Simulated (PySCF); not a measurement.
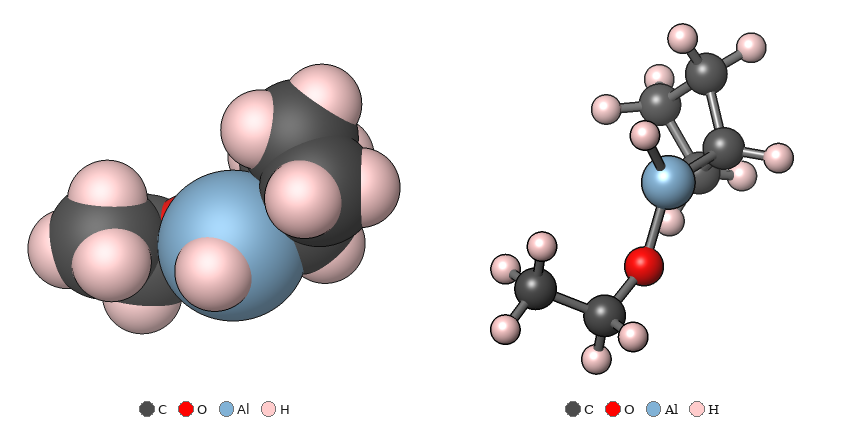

Both panels show the same species.

Computed geometry: PBE0-D3(BJ)/def2-SVP optimisation. No frequency run is at hand to confirm it as a minimum.

What does the picture show?

It has 21 atoms: 6 carbon, 13 hydrogen, 1 aluminium and 1 oxygen (C₆H₁₃AlO). SMILES: `CC[O][AlH][CH]1CCC1`. The point group is C1. Coordination, clear cases only: 2 C tetrahedral; 1 O bent; 1 Al trigonal planar.

Time and hardware: the PBE0-D3(BJ)/def2-SVP geometry optimisation behind this (21 atoms in its input) took 4.9 min on one thread (processor not recorded).
